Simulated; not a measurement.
# SnS2/SnS2 (1T bilayer): converging the G0W0 gap

Wanted: a G0W0 gap for SnS2/SnS2 (1T bilayer) that is converged in bands and cutoff, or an estimate of the limit.

Main program and level: unnamed code; G0W0 on LDA, plane waves, PAW; PAW set soft_1.

### 1. The starting structure

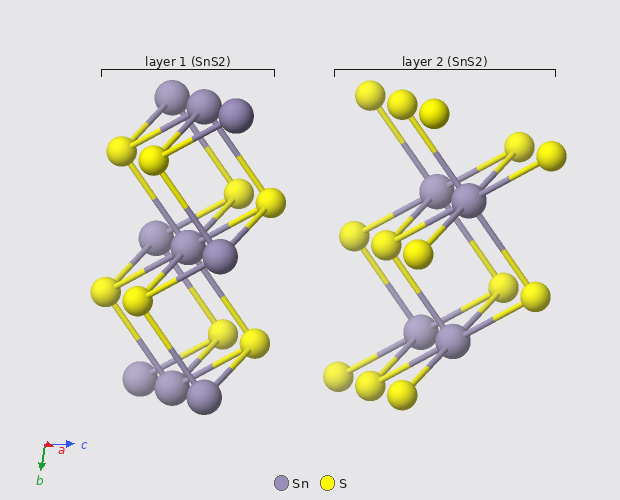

The starting structure, seen from the side, with the c axis across the page (tin purple, sulfur yellow). 2×2×1 cells are drawn. Bonds to atoms that aren't drawn are left out. Some periodic images of atoms are drawn too.

The cell holds 6 atoms: 2 Sn and 4 S. Its edges and angles: a = 3.625 Å, b = 3.625 Å, c = 40.700 Å, α = 90.0°, β = 90.0°, γ = 120.0°. Regions: layer 1 (SnS2), 3 atoms (1 Sn and 2 S); layer 2 (SnS2), 3 atoms (1 Sn and 2 S). Vacuum lies along c.

The structure was relaxed with LDA. The runs that relaxed it are not among those shown. The Coulomb interaction is cut off across the vacuum.

### 2. 276 empty bands, screening to 41 eV

G0W0 replaces the xc potential by the self-energy, built once from these orbitals. Only a window of levels is corrected, while the sums run over the empty bands that the input names. This step takes PAW set soft_1 files.

Contents of input.yaml:

```yaml
crystal:
  lattice:
    - [3.6253644317, 0.0, 0.0]
    - [-1.8126822159, 3.1396576958, 0.0]
    - [0.0, 0.0, 40.7]
  atoms:
    - { symbol: Sn, position: [0.0, 0.0, 0.4284781192] }
    - { symbol: S, position: [0.3333333333, 0.6666666667, 0.4644978427] }
    - { symbol: S, position: [0.6666666667, 0.3333333333, 0.3925396958] }
    - { symbol: Sn, position: [0.3333333333, 0.6666666667, 0.5715218808] }
    - { symbol: S, position: [0.6666666667, 0.3333333333, 0.6074603042] }
    - { symbol: S, position: [0.0, 0.0, 0.5355021573] }
  periodic: [true, true, false]
kpoints:
  mp_grid: { grid: [6, 6, 1] }
hamiltonian:
  xc: lda
  pseudopotentials: { kind: paw, paw: { folder: soft_1 }, xc_functional: pbe }
scf:
  occupations: { method: fixed }
gw:
  n_empty_bands: 276
  ecut_chi: 41
  qp_bands: [v2, c2]
  qp_kpoints: band_edges
  screening: { model: contour_deformation }
```

Launch:

```bash
> dft run input.yaml --threads 4 --pin off --max-ram 17510MiB --backend cpu --events-out ev --progress --plain --runs-dir out
```

Numbers of over 12 decimals in the logs are rounded to 6 here.

Output:

```text
Engine: dft, aarch64-unknown-linux-gnu
Pseudopotentials: kind: paw
Pseudopotential: Sn, paw, valence charge 14, recommended cutoff 420 eV (normal), soft_1/Sn.paw
Pseudopotential: S, paw, valence charge 6, recommended cutoff 420 eV (normal), soft_1/S.paw
Functional definition: SPW92
  exchange = slater_x
  correlation = pw_c
Crystal: 6 atoms, lattice volume = 463.264 Å³
Basis set: ecut = 420 eV, 8933 PW (Γ)
Bands: 32, of which v1, the nominal top of the filled ones, is band 26 counted from 1 (25 counted from 0)
Symmetry: 12 space group operations
Space group: P-3m1 (ITA 164), of the structure as read, at distance tolerance 7.7e-5 Å
k-points: 7 of 36
Non-local potential: Sn, projectors of the file, l = 0: 2, l = 1: 2, l = 2: 2, l = 3: 1
Non-local potential: S, projectors of the file, l = 0: 2, l = 1: 2, l = 2: 1
PAW form: soft (Blöchl's): semilocal exchange-correlation on the pseudo side does not see the compensation charge
PAW frozen core: Sn, regenerated for the run's functional, and the local potential with it (the file was generated under x = pbe(κ = 0.804, μ = 0.219515), c = pbe(β = 0.066725))
PAW frozen core: S, regenerated for the run's functional, and the local potential with it (the file was generated under x = pbe(κ = 0.804, μ = 0.219515), c = pbe(β = 0.066725))
PAW one-centre angular grid: Sn, 590 points (default); XC on 64 Gauss nodes
PAW one-centre angular grid: S, 110 points (default); XC on 64 Gauss nodes
Initial density: superposition of atomic densities (neutral atoms: chi_scale 0, normalization atom)
Initial wavefunctions: pseudopotential atomic-orbital guess
Functional: x = slater, c = lda
SCF iter   1: F=—  HF=-15240.578881 eV  |F-HF|=—  |Δ(HF+E_count)|=         —  Δρ=2.06e-2  dr2=2.99e0  ethr=3.10e-3  ⟨swp⟩=8.0  Hψ=1268  notcnv=0  defer=28
preconditioner: auto → Resta (q_TF=auto, 1.895 Å⁻¹)  ε∞=1.7  [insulator: Δε(μ)=1.688 eV  Ē_g=15.208 eV  n_scr=24 (ndim 8)  ℏωp=12.4 eV  f_vac=0.693  ε∞_Penn≈1.7  vacuum switching on, ρ_ref=1.7e-2 e/Å³]
SCF iter   2: F=—  HF=-15239.628101 eV  |F-HF|=—  |Δ(HF+E_count)|=   9.51e-1  Δρ=8.21e-3  dr2=2.71e-1  ethr=3.10e-3  ⟨swp⟩=4.6  Hψ=596  notcnv=0  defer=28
SCF iter   3: F=—  HF=-15239.574274 eV  |F-HF|=—  |Δ(HF+E_count)|=   5.38e-2  Δρ=3.85e-3  dr2=5.86e-2  ethr=5.22e-4  ⟨swp⟩=3.9  Hψ=389  notcnv=0  defer=28
SCF iter   4: F=—  HF=-15239.575042 eV  |F-HF|=—  |Δ(HF+E_count)|=   7.68e-4  Δρ=1.74e-3  dr2=8.68e-2  ethr=1.13e-4  ⟨swp⟩=4.9  Hψ=483  notcnv=0  defer=28
SCF iter   5: F=—  HF=-15239.566387 eV  |F-HF|=—  |Δ(HF+E_count)|=   8.65e-3  Δρ=8.39e-4  dr2=1.25e-2  ethr=1.13e-4  ⟨swp⟩=3.9  Hψ=309  notcnv=0  defer=28
SCF iter   6: F=—  HF=-15239.565148 eV  |F-HF|=—  |Δ(HF+E_count)|=   1.24e-3  Δρ=2.40e-4  dr2=8.95e-4  ethr=2.41e-5  ⟨swp⟩=2.9  Hψ=307  notcnv=0  defer=28
SCF iter   7: F=—  HF=-15239.565119 eV  |F-HF|=—  |Δ(HF+E_count)|=   2.90e-5  Δρ=5.20e-5  dr2=1.19e-5  ethr=1.72e-6  ⟨swp⟩=3.7  Hψ=440  notcnv=0  defer=28
SCF iter   8: F=—  HF=-15239.565122 eV  |F-HF|=—  |Δ(HF+E_count)|=   3.10e-6  Δρ=2.28e-5  dr2=1.83e-6  ethr=2.29e-8  ⟨swp⟩=3.4  Hψ=536  notcnv=0  defer=28
SCF iter   9: F=—  HF=-15239.565122 eV  |F-HF|=—  |Δ(HF+E_count)|=   1.33e-8  Δρ=7.35e-6  dr2=2.62e-7  ethr=3.53e-9  ⟨swp⟩=3.0  Hψ=454  notcnv=0  defer=28
SCF iter  10: F=-15239.565122 eV  HF=-15239.565122 eV  |F-HF|=2.11e-8  |Δ(HF+E_count)|=   9.90e-8  Δρ=2.20e-6  dr2=2.24e-8  ethr=1.92e-10  ⟨swp⟩=23.9  Hψ=1683  notcnv=0
SCF 1 converged in 10 iterations: F = -15239.565122 eV  dr2 = 2.24e-8
  greatest PAW one-centre occupation: 0.995 electrons in one spin orbital (limit 2), on the Sn atom at site 3 (counted from 0), in its partial waves of l = 2
NSCF: frozen V_eff on 7 k-points
G₀W₀ screening: q 1/7
[... further progress lines ...]
SCF converged after 10 iterations
Free energy (F): -15239.565122 eV
Harris-Foulkes:  -15239.565122 eV  (|F-HF|=2.11e-8)
Internal energy: -15239.565122 eV  (E = F + TS)
E sigma→0 (E₀):  -15239.565122 eV
Fermi energy:    -6.851668 eV
--- Per-component energies (eV) ---
  E_band       = -928.224413
  E_kinetic    = 764.274226
  E_local      = -144835.342647  (includes V_loc(G=0)·N_el)
  E_nonlocal   = 442.628272
  E_hartree    = 71945.812944
  E_xc         = -601.469583
  E_vxc        = -492.740832  (∫ρ·V_xc dr)
  E_paw        = -10763.080641  (= ΣΔE_a)
  E_vpaw       = -698.660508  (= ΣTr[D̂ρ^β])
  E_aug_tail   = 0.000563  (compensation charges beyond the density's cutoff)
  E_ewald      = 67806.149171
  E_core_change = 1.462573  (= ΣΔE_core)
  E_smearing   = -0.000000  (= −TS)
  E_closure    = -0.000000  (closes the sum)
  Σ components = -15239.565122   (vs F -15239.565122, Δ=0.00e0)
--- Band table (eV; the first three rows and the last of 7) ---
  k-point 0: bands = [... 22 lower, -7.0363, -7.0363, -6.9598, -6.9598, -4.6833, -3.9949, -3.2691, -3.1513, ... 2 higher]
  k-point 1: bands = [... 22 lower, -7.9030, -7.1168, -6.9793, -6.8517, -3.9634, -3.8829, -2.4339, -2.1228, ... 2 higher]
  k-point 2: bands = [... 22 lower, -7.7701, -7.1761, -7.1184, -6.9931, -5.0593, -4.7547, -2.2182, -1.9362, ... 2 higher]
  k-point 6: bands = [... 22 lower, -7.7645, -7.6661, -7.6661, -7.4735, -4.2044, -4.2044, -1.3817, -0.8742, ... 2 higher]
--- G₀W₀: contour deformation, 6 samples at zero and on the imaginary axis and 2 off it, 36 q-points, 276 empty bands' worth ---
  eigenvalues of the whole cell's RPA ε∞ on this k-mesh (on a slab, of 1 + 4πα/V) = 1.2311, 3.3003, 3.3003; static W/v taken at q = 0 is 0.465953
  bands read: the sum over 302 bands ends inside a degenerate multiplet in 1 slot, whose members it reads at an even weight; the widest, k=6: bands 302 to 303 (counted from 1) at 1/2 each
  gw.qp_kpoints: band_edges: 6 of 7 stored k-points solved, in 1 pass; an edge of the gap read off the rows below is read off those points alone
    valence top: of the k-points left out ik 6 came nearest to being solved in a further pass, in band 26 (counted from 1, as in the quasiparticle table): it holds the edge there only if its correction is more favourable than any solved in that band by at least 0.622 eV; those differ by 0.101 eV
    conduction bottom: of the k-points left out ik 6 came nearest to being solved in a further pass, in band 27 (counted from 1, as in the quasiparticle table): it holds the edge there only if its correction is more favourable than any solved in that band by at least 1.465 eV; those differ by 0.181 eV
    ik  band        ε_KS         Σx   Σc(E_QP)       V_xc       Z   E_QP_lin       E_QP  E_QP is
     0    25     -6.9598   -18.3914     2.1012   -16.2530  0.7431    -6.9970    -6.9970  root
     0    26     -6.9598   -18.3914     2.1012   -16.2530  0.7431    -6.9970    -6.9970  root
     0    27     -4.6833   -11.6891    -2.9584   -15.8161  0.7820    -3.4885    -3.5148  root
     0    28     -3.9949   -11.9423    -3.1010   -16.2874  0.7735    -2.7148    -2.7508  root
     1    25     -6.9793   -18.2652     2.1564   -16.0571  0.7414    -7.0311    -7.0310  root
     1    26     -6.8517   -18.3483     2.1113   -16.2047  0.7438    -6.8839    -6.8839  root
     1    27     -3.9634   -11.7444    -3.2014   -16.2104  0.7624    -2.6597    -2.6988  root
     1    28     -3.8829   -11.7457    -3.2295   -16.2570  0.7611    -2.5599    -2.6011  root
     2    25     -7.1184   -18.1005     2.4686   -15.4854  0.7368    -7.2654    -7.2649  root
     2    26     -6.9931   -18.3068     2.1723   -16.0713  0.7414    -7.0565    -7.0564  root
     2    27     -5.0593   -10.5944    -2.9653   -14.7055  0.7727    -3.8869    -3.9135  root
     2    28     -4.7547   -10.6994    -3.0950   -14.9760  0.7699    -3.5411    -3.5731  root
     3    25     -7.1278   -18.1940     2.4698   -15.5673  0.7358    -7.2852    -7.2846  root
     3    26     -7.0895   -18.3048     2.2104   -16.0155  0.7398    -7.1686    -7.1684  root
     3    27     -5.6698   -10.4183    -2.7916   -14.2963  0.7757    -4.5621    -4.5835  root
     3    28     -5.2070   -10.7285    -2.9447   -14.8199  0.7720    -4.0336    -4.0603  root
     4    25     -7.5415   -17.7580     2.5557   -15.0121  0.7290    -7.7327    -7.7317  root
     4    26     -6.8856   -18.2624     2.3659   -15.7921  0.7404    -6.9902    -6.9900  root
     4    27     -4.1113   -11.7240    -3.1623   -16.1539  0.7577    -2.8025    -2.8438  root
     4    28     -3.8895   -11.8110    -3.2586   -16.3518  0.7540    -2.5614    -2.6072  root
     5    25     -7.5013   -17.8325     2.5346   -15.1061  0.7281    -7.6942    -7.6931  root
     5    26     -7.0724   -18.1873     2.4124   -15.6419  0.7370    -7.2058    -7.2054  root
     5    27     -4.6760   -11.1469    -2.9899   -15.3233  0.7648    -3.4573    -3.4896  root
     5    28     -4.2820   -11.5388    -3.1151   -15.8908  0.7584    -3.0061    -3.0451  root
```

Elapsed: 1.8 min, on 4 threads of Arm Neoverse V1, shared host; peak memory 2 GiB.

Reading the cycles: dr2 is the Hartree energy of the density residual (eV), the measure of convergence; HF is the Harris–Foulkes estimate of the energy, which meets the free energy F at convergence.

Numbers from this step:

```
bands summed                                 : 302
plane waves in the screening matrix          : 241
q-points in the mesh                         : 36
G0W0 gap on the mesh                         : 2.300 eV
k of the valence top                         : 0, 0.1667, 0
k of the conduction bottom                   : 0, -0.5, 0
starting gap on the mesh                     : 1.182 eV
Z at the valence top                         : 0.7438
Z at the conduction bottom                   : 0.7757
least direct G0W0 gap on the computed points : 2.585 eV
```

The gap on the mesh goes from 1.18 eV to 2.30 eV, a correction of +1.12 eV. Between the two edge states, bare exchange in place of the xc potential would open the gap by 6.02 eV, and correlation takes back 4.90 eV.

### 3. 683 empty bands, screening to 75 eV

Another rung: the empty bands reach about as high as the screening cutoff, so the two stay in balance.

input.yaml, as its differences from that of step 2:

```diff
@@ -20,5 +20,6 @@
   occupations: { method: fixed }
+  convergence: { dr2_threshold: 1.0e-10 }
 gw:
-  n_empty_bands: 276
-  ecut_chi: 41
+  n_empty_bands: 683
+  ecut_chi: 75.0
   qp_bands: [v2, c2]
```

Output:

```text
[...]
Crystal: 6 atoms, lattice volume = 463.264 Å³
Basis set: ecut = 420 eV, 8933 PW (Γ)
Bands: 32, of which v1, the nominal top of the filled ones, is band 26 counted from 1 (25 counted from 0)
[... 1 set-up line as in the run before ...]
[...]
k-points: 7 of 36
[...]
SCF iter   1: F=—  HF=-15240.578881 eV  |F-HF|=—  |Δ(HF+E_count)|=         —  Δρ=2.06e-2  dr2=2.99e0  ethr=3.10e-3  ⟨swp⟩=8.0  Hψ=1268  notcnv=0  defer=28
[...]
SCF iter  13: F=-15239.565122 eV  HF=-15239.565122 eV  |F-HF|=2.91e-11  |Δ(HF+E_count)|=  4.00e-11  Δρ=2.55e-8  dr2=3.74e-12  ethr=1.00e-12  ⟨swp⟩=4.0  Hψ=541  notcnv=0
SCF 1 converged in 13 iterations: F = -15239.565122 eV  dr2 = 3.74e-12
[...]
NSCF: frozen V_eff on 7 k-points
G₀W₀ screening: q 1/7
[... further progress lines ...]
SCF converged after 13 iterations
Free energy (F): -15239.565122 eV
[...]
Internal energy: -15239.565122 eV  (E = F + TS)
E sigma→0 (E₀):  -15239.565122 eV
Fermi energy:    -6.851648 eV
[...]
--- Band table (eV; the first three rows and the last of 7) ---
  k-point 0: bands = [... 22 lower, -7.0363, -7.0363, -6.9598, -6.9598, -4.6833, -3.9949, -3.2691, -3.1512, ... 2 higher]
  k-point 1: bands = [... 22 lower, -7.9030, -7.1167, -6.9793, -6.8516, -3.9634, -3.8829, -2.4339, -2.1228, ... 2 higher]
  k-point 2: bands = [... 22 lower, -7.7701, -7.1761, -7.1184, -6.9931, -5.0593, -4.7547, -2.2182, -1.9362, ... 2 higher]
  k-point 6: bands = [... 22 lower, -7.7645, -7.6661, -7.6661, -7.4734, -4.2044, -4.2044, -1.3817, -0.8742, ... 2 higher]
[...]
0    25     -6.9598   -18.3914     1.8064   -16.2530  0.7349    -7.2941    -7.2918  root
     0    26     -6.9598   -18.3914     1.8064   -16.2530  0.7349    -7.2941    -7.2918  root
     0    27     -4.6833   -11.6891    -3.2410   -15.8161  0.7759    -3.7852    -3.7974  root
     0    28     -3.9949   -11.9423    -3.4141   -16.2874  0.7667    -3.0466    -3.0638  root
     1    25     -6.9793   -18.2652     1.8623   -16.0571  0.7333    -7.3277    -7.3251  root
     1    26     -6.8516   -18.3482     1.8096   -16.2047  0.7357    -7.1879    -7.1856  root
     1    27     -3.9634   -11.7444    -3.5321   -16.2105  0.7553    -3.0110    -3.0295  root
     1    28     -3.8829   -11.7457    -3.5677   -16.2570  0.7540    -2.9196    -2.9394  root
[...]
5    25     -7.5013   -17.8325     2.2733   -15.1061  0.7220    -7.9607    -7.9543  root
     5    26     -7.0724   -18.1873     2.1275   -15.6419  0.7304    -7.4945    -7.4903  root
     5    27     -4.6760   -11.1470    -3.2985   -15.3233  0.7590    -3.7832    -3.7983  root
     5    28     -4.2820   -11.5388    -3.4416   -15.8908  0.7522    -3.3526    -3.3715  root
```

It took 10 min on 4 threads; peak memory 5.3 GiB; 40 min of CPU time.

Numbers from this step:

```yaml
bands_summed: 709
plane_waves_in_the_screening_matrix: 723
q_points_in_the_mesh: 36
g0w0_gap_on_the_mesh: 2.327 eV
k_of_the_valence_top: 0, 0.1667, 0
k_of_the_conduction_bottom: 0, -0.5, 0
starting_gap_on_the_mesh: 1.182 eV
z_at_the_valence_top: 0.7357
z_at_the_conduction_bottom: 0.7708
least_direct_g0w0_gap_on_the_computed_points: 2.596 eV
```

Against the run with 6×6×1 mesh, 276 empty bands, screening to 41 eV, PAW set soft_1 files, the gap moves by +0.03 eV.

### 4. Side by side

Times are wall times on 4 threads of Arm Neoverse V1, shared host, good to a factor of about two.

| mesh | files | frequency | bands summed | cutoff (eV) | start (eV) | G0W0 (eV) | time | host memory (GiB) |
| --- | --- | --- | --- | --- | --- | --- | --- | --- |
| 6×6×1 | PAW set soft_1 | contour deformation | 302 | 41 | 1.182 | 2.300 | 1.8 min | 2.0 |
| 6×6×1 | PAW set soft_1 | contour deformation | 709 | 75 | 1.182 | 2.327 | 10 min | 5.3 |

How the two edges are built up, in eV (the quasiparticle level is the starting level plus Σx plus Σc less Vxc):

| run | edge | start | Σx | Σc | Vxc | Z | QP |
| --- | --- | --- | --- | --- | --- | --- | --- |
| 302 bands | valence top | -6.85 | -18.35 | 2.11 | -16.20 | 0.74 | -6.88 |
| 302 bands | conduction bottom | -5.67 | -10.42 | -2.79 | -14.30 | 0.78 | -4.58 |
| 709 bands | valence top | -6.85 | -18.35 | 1.81 | -16.20 | 0.74 | -7.19 |
| 709 bands | conduction bottom | -5.67 | -10.42 | -3.07 | -14.30 | 0.77 | -4.86 |

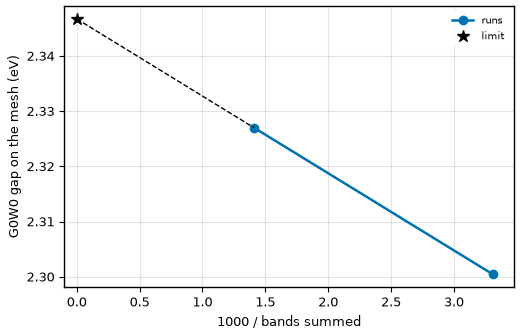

The gap against one over the number of bands; the dashed line carries the two highest rungs to the limit.

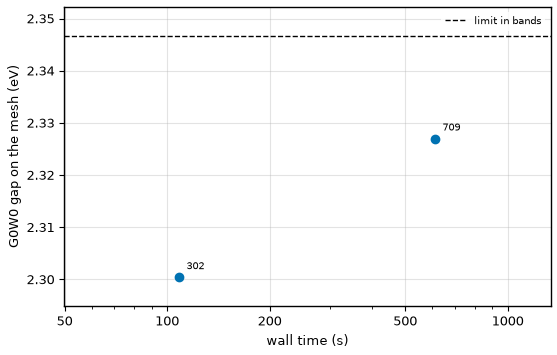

Result against wall time.

### 5. Outcome

```json
{"302 bands, 41 eV": "2.300 eV", "709 bands, 75 eV": "2.327 eV", "estimated limit in bands and cutoff": "2.35 eV", "mesh and start": "6×6×1, LDA"}
```

In words: A line in one over the bands through the two rungs gives 2.35 eV, +0.02 eV from the top rung; with two points alone it is an unchecked estimate. The rungs stand 0.05 eV (302 bands) and 0.02 eV (709 bands) from it. From 302 to 709 bands the gap moves by +0.03 eV while the time grows 5.6-fold. Σc changes by −0.30 eV at the valence top and −0.28 eV at the conduction bottom, so the levels themselves move more than the gap between them. The mesh in the plane is coarse for a sheet; gap and any exciton binding can still move on denser ones. The many-body steps are scalar-relativistic: spin-orbit coupling is not in them.

[Paths, hosts, dates, memory and timing lines, banners, echoed tables and standing remarks are left out of the program output.]

[Logs are printed without paths, hosts, clocks, repeated set-up lines and the standing remarks that a program may print on its own settings, such as how far it seeks lower states.]

[Runs of the session that timed out or met a known fault of the program may be left out.]

[Cells called generated may have been cut or substituted from an entry of the Crystallography Open Database or the Materials Project.]

[Hosts, paths, dates, database ids (printed as entryN), source tags and the programs' standing remarks are cut or masked in the printed files.]
